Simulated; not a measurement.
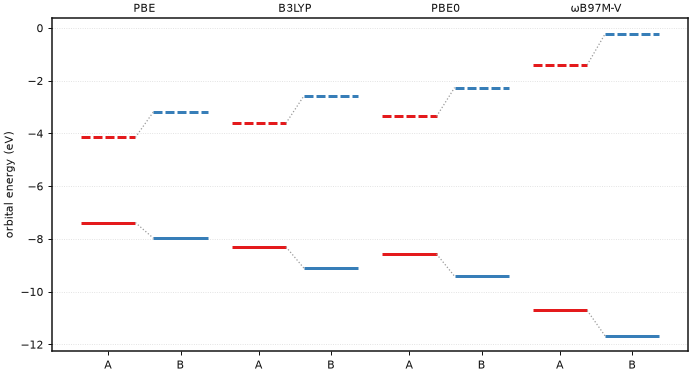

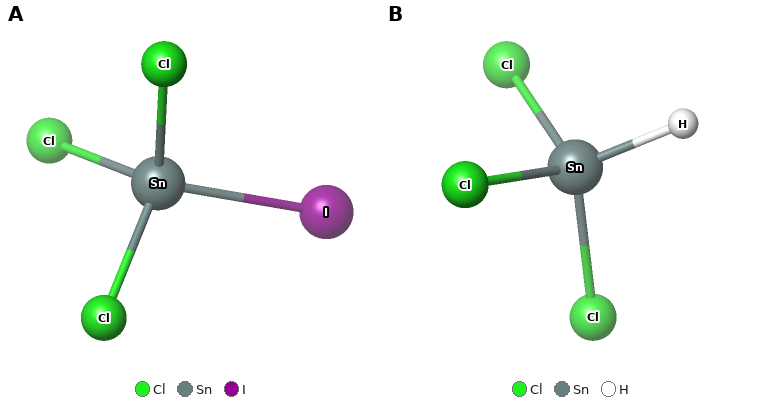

One change: A, SnICl₃ (SMILES [Cl][Sn]([Cl])([Cl])[I]), becomes B, SnHCl₃ (SMILES [Cl][SnH]([Cl])[Cl]). I on Sn is replaced by H. HOMO (solid) and LUMO (dashed) computed in def2-TZVPP at PBE0-D4/def2-TZVP geometries, both minima by their frequencies, gas phase.

Question: What does the change do to HOMO and LUMO?

Answer: PBE: the HOMO falls by 0.59 eV, the LUMO rises by 0.97 eV, and the separation goes from 3.23 to 4.79 eV. B3LYP: the HOMO falls by 0.81 eV, the LUMO rises by 1.04 eV, and the separation goes from 4.69 to 6.54 eV. PBE0: the HOMO falls by 0.85 eV, the LUMO rises by 1.09 eV, and the separation goes from 5.22 to 7.16 eV. ωB97M-V: the HOMO falls by 0.98 eV, the LUMO rises by 1.19 eV, and the separation goes from 9.31 to 11.47 eV.

Question: Do the functionals agree on the effect?

Answer: They agree on the direction for both levels; the HOMO shift lies between −0.98 and −0.59 eV and the LUMO shift between 0.97 and 1.19 eV, while the separations themselves differ by up to 6.7 eV between functionals.

Caveats: core potentials past krypton; spin-orbit coupling is left out, and with Sn and I it can shift these values.
